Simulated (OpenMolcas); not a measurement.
## Single-point calculation of C₄H₁₂Si (part 1 of 3)

The run: single-point calculation of C₄H₁₂Si, SMILES C[Si](C)(C)C. Method and program: CASPT2/ANO-RCC-VDZ, DKH2 (OpenMolcas 26.06).

The geometry comes from this level: PBE0-D4/def2-TZVP.

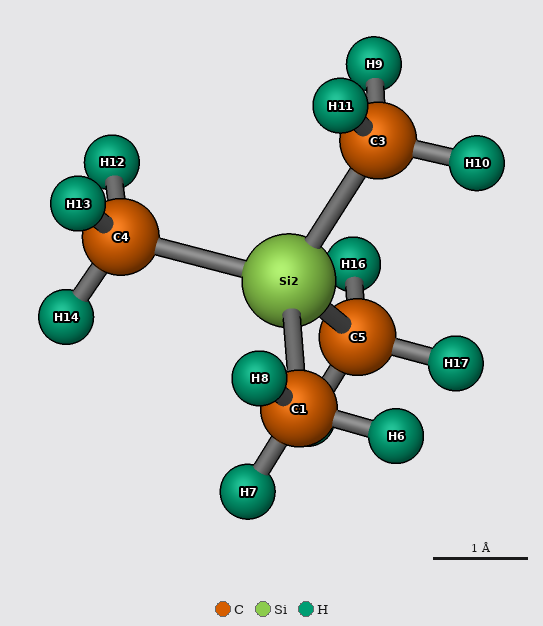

*The structure (ball-and-stick view, seen at a tilt; atoms are numbered from 1 in the order of the input).*

Input file
```
&GATEWAY
COORD
17
angstrom
C       -0.369270       0.858680      -1.626320
Si      -0.000040       0.000030       0.000050
C        1.621840       0.640630       0.691330
C        0.128820      -1.849550      -0.284830
C       -1.381400       0.350260       1.219860
H       -0.449460       1.940930      -1.492250
H       -1.311550       0.505580      -2.054230
H        0.420030       0.671710      -2.359630
H        1.865720       0.155310       1.640370
H        1.576460       1.718340       0.870620
H        2.447590       0.452770      -0.000420
H        0.343320      -2.378710       0.647710
H        0.928170      -2.085290      -0.992750
H       -0.803640      -2.252680      -0.689400
H       -2.341810      -0.012860       0.843790
H       -1.193700      -0.138250       2.179960
H       -1.481050       1.423130       1.406160
BASIS = ANO-RCC-VDZ
GROUP = NoSym
RICD
&SEWARD
&RASSCF
FILEORB = $CurrDir/step2.RasOrb
SPIN = 1
NACTEL = 6 0 0
INACTIVE = 22
RAS2 = 6
ORBLISTING = NoCore
ORBAPPEAR = Compact
&CASPT2
IPEA = 0
SHIFT = 0.2
```

Run on 1 thread of AMD EPYC (Zen 3), 176 GiB of memory available, shared host.

Run as:
```bash
export MOLCAS_MEM=1860
pymolcas step9.inp > step9.log
```

The program's output
```
--- Start Module: gateway ---

                                              &GATEWAY

                       available to each process: 1.9 GB of memory, 1 thread

++    Symmetry information:
      ---------------------

                    Character Table for C1

                             E
                    a        1  x, y, xy, Rz, z, xz, Ry, yz, Rx, I
--

++    Basis set information:
      ----------------------

      Basis set label: C.ANO-RCC...3S2P.

      Electronic valence basis set:
      ------------------
      Associated Effective Charge   6.000000 au
      Associated Actual Charge      6.000000 au
      Nuclear Model: Point charge

      Shell  nPrim  nBasis  Cartesian Spherical Contaminant
         s      14       3        X
         p       9       2        X

      Basis set label: SI.ANO-RCC...4S3P.

      Electronic valence basis set:
      ------------------
      Associated Effective Charge  14.000000 au
      Associated Actual Charge     14.000000 au
      Nuclear Model: Point charge

      Shell  nPrim  nBasis  Cartesian Spherical Contaminant
         s      17       4        X
         p      12       3        X

      Basis set label: C.ANO-RCC...3S2P.

      Electronic valence basis set:
      ------------------
      Associated Effective Charge   6.000000 au
      Associated Actual Charge      6.000000 au
      Nuclear Model: Point charge

      Shell  nPrim  nBasis  Cartesian Spherical Contaminant
         s      14       3        X
         p       9       2        X

      Basis set label: H.ANO-RCC...2S.

      Electronic valence basis set:
      ------------------
      Associated Effective Charge   1.000000 au
      Associated Actual Charge      1.000000 au
      Nuclear Model: Point charge

      Shell  nPrim  nBasis  Cartesian Spherical Contaminant
         s       8       2        X
--

++    Molecular structure info:
      -------------------------

                    ************************************************
                    **** Cartesian Coordinates / bohr, angstrom ****
                    ************************************************

     Center  Label                x              y              z                     x              y              z
        1      C1              -0.697819       1.622670      -3.073299             -0.369270       0.858680      -1.626320
        2      SI2             -0.000076       0.000057       0.000094             -0.000040       0.000030       0.000050
        3      C3               3.064833       1.210615       1.306424              1.621840       0.640630       0.691330
        4      C4               0.243435      -3.495143      -0.538251              0.128820      -1.849550      -0.284830
        5      C5              -2.610468       0.661895       2.305201             -1.381400       0.350260       1.219860
        6      H6              -0.849356       3.667826      -2.819944             -0.449460       1.940930      -1.492250
        7      H7              -2.478470       0.955408      -3.881932             -1.311550       0.505580      -2.054230
        8      H8               0.793742       1.269348      -4.459054              0.420030       0.671710      -2.359630
        9      H9               3.525700       0.293493       3.099850              1.865720       0.155310       1.640370
       10      H10              2.979078       3.247192       1.645233              1.576460       1.718340       0.870620
       11      H11              4.625275       0.855611      -0.000794              2.447590       0.452770      -0.000420
       12      H12              0.648781      -4.495110       1.223995              0.343320      -2.378710       0.647710
       13      H13              1.753987      -3.940627      -1.876026              0.928170      -2.085290      -0.992750
       14      H14             -1.518660      -4.256948      -1.302777             -0.803640      -2.252680      -0.689400
       15      H15             -4.425380      -0.024302       1.594532             -2.341810      -0.012860       0.843790
       16      H16             -2.255766      -0.261255       4.119527             -1.193700      -0.138250       2.179960
       17      H17             -2.798779       2.689326       2.657257             -1.481050       1.423130       1.406160

                    *************************************************
                    **** InterNuclear Distances / bohr, angstrom ****
                    *************************************************

     Atom centers         bohr        angstrom
    6 H6        1 C1      2.066337        1.093458
    7 H7        1 C1
   10 H10       3 C3
   11 H11       3 C3
   12 H12       4 C4
   14 H14       4 C4
   15 H15       5 C5
   16 H16       5 C5
    8 H8        1 C1      2.066366        1.093474
    9 H9        3 C3
   13 H13       4 C4
   17 H17       5 C5
   14 H14      13 H13     3.337497        1.766128
   16 H16      15 H15
    7 H7        6 H6      3.337513        1.766136
    8 H8        7 H7
   10 H10       9 H9
   11 H11       9 H9
   11 H11      10 H10
   13 H13      12 H12
   17 H17      15 H15
   17 H17      16 H16
    8 H8        6 H6      3.337528        1.766144
   14 H14      12 H12
    2 SI2       1 C1      3.544781        1.875817
    4 C4        2 SI2
    3 C3        2 SI2     3.544801        1.875828
    5 C5        2 SI2
    7 H7        2 SI2     4.703749        2.489117
    8 H8        2 SI2
   12 H12       2 SI2     4.703767        2.489126
   17 H17       2 SI2
   13 H13       2 SI2     4.703780        2.489133
    9 H9        2 SI2     4.703792        2.489140
   10 H10       2 SI2
   14 H14       2 SI2
   11 H11       2 SI2     4.703811        2.489150
   15 H15       2 SI2     4.703843        2.489167
   16 H16       2 SI2
    6 H6        2 SI2     4.703874        2.489183
--

            Nuclear Potential Energy            246.39584828 au

--- Stop Module: gateway /rc=_RC_ALL_IS_WELL_ ---
--- Module gateway spent 1 second ---

--- Start Module: seward ---

                                              &SEWARD

                       available to each process: 1.9 GB of memory, 1 thread

               SEWARD will generate:
                  Multipole Moment integrals up to order  2
                  Kinetic Energy integrals
                  Nuclear Attraction integrals (point charge)
                  One-Electron Hamiltonian integrals
                  Velocity integrals
                  Relativistic Douglas-Kroll-Hess integrals:
                    - Parametrization         : EXP
                    - DKH order of Hamiltonian: 2
                    - DKH order of Properties : 0
                         - multipole moment operators
                         - electric potential operators
                         - contact operators
                  Orbital angular momentum around ( -0.0000   0.0000   0.0000 )
                  Velocity quadrupole around ( -0.0000   0.0000   0.0000 )
                  Atomic mean-field integrals
                  RI decomposed two-electron repulsion integrals stored Cholesky style
                   - acCD auxiliary basis
                   - CD Threshold:   1.00E-04

                   Integrals are discarded if absolute value <: 1.00E-14
                   Integral cutoff threshold is set to       <: 1.00E-16

            Nuclear Potential Energy            246.39584828 au

      Basis set specifications :
      Symmetry species         a
      Basis functions           73

--- Stop Module: seward /rc=_RC_ALL_IS_WELL_ ---
--- Module seward spent 3 seconds ---

--- Start Module: rasscf ---

                                              &RASSCF

                       available to each process: 1.9 GB of memory, 1 thread

      Header of the ONEINT file:
      --------------------------

      OrdInt status: non-squared

      Cartesian coordinates in angstrom:
      -----------------------------------------------------
      No.  Label        X            Y            Z
      -----------------------------------------------------
       1   C1        -0.36927000   0.85868000  -1.62632000
       2   SI2       -0.00004000   0.00003000   0.00005000
       3   C3         1.62184000   0.64063000   0.69133000
       4   C4         0.12882000  -1.84955000  -0.28483000
       5   C5        -1.38140000   0.35026000   1.21986000
       6   H6        -0.44946000   1.94093000  -1.49225000
       7   H7        -1.31155000   0.50558000  -2.05423000
       8   H8         0.42003000   0.67171000  -2.35963000
       9   H9         1.86572000   0.15531000   1.64037000
      10   H10        1.57646000   1.71834000   0.87062000
      11   H11        2.44759000   0.45277000  -0.00042000
      12   H12        0.34332000  -2.37871000   0.64771000
      13   H13        0.92817000  -2.08529000  -0.99275000
      14   H14       -0.80364000  -2.25268000  -0.68940000
      15   H15       -2.34181000  -0.01286000   0.84379000
      16   H16       -1.19370000  -0.13825000   2.17996000
      17   H17       -1.48105000   1.42313000   1.40616000
      -----------------------------------------------------
      Nuclear repulsion energy =  246.39584828

++    Wave function specifications:
      -----------------------------

      Number of closed shell electrons          44
      Number of electrons in active shells       6
      Max number of holes in RAS1 space          0
      Max nr of electrons in RAS3 space          0
      Number of inactive orbitals               22
      Number of active orbitals                  6
      Number of secondary orbitals              45
      Spin quantum number                      0.0
      State symmetry                             1
--

++    Orbital specifications:
      -----------------------

      Symmetry species                           1
                                                 a
      Frozen orbitals                            0
      Inactive orbitals                         22
      Active orbitals                            6
      RAS1 orbitals                              0
      RAS2 orbitals                              6
      RAS3 orbitals                              0
      Secondary orbitals                        45
      Deleted orbitals                           0
      Number of basis functions                 73
--

++    CI expansion specifications:
      ----------------------------

      Number of CSFs                           175
      Number of spin combinations              210
      Number of determinants                   400
      Number of root(s) required                 1
      Root chosen for geometry opt.              1
      CI root used                               1

      highest root included in the CI            1
      max. size of the explicit Hamiltonian    175
--

++    Optimization specifications:
      ----------------------------

      RASSCF algorithm: LK RI/DF
      Maximum number of macro iterations       200
      Maximum number of SX iterations          100
      Threshold for RASSCF energy            1.000E-08
      Threshold for max MO rotation          1.000E-01
      Threshold for max BLB element          1.000E-04
      Level shift parameter                  5.000E-01
      Make Quasi-Newton update
--

      The MO-coefficients are taken from the file:
      step2.RasOrb
      Title: RASSCF average (pseudo-natural) orbitals

      Total molecular charge    0.00

      ************************************************************************************************************************
      *                                            Wave function control section                                             *
      ************************************************************************************************************************

                                         RASSCF iterations: Energy and convergence statistics
                                         ----------------------------------------------------
```

The OpenMolcas run behind this (17 atoms in its input) needed 12 s on one thread of AMD EPYC 7R43 (Zen 3). The machine was shared, so the time is rough.
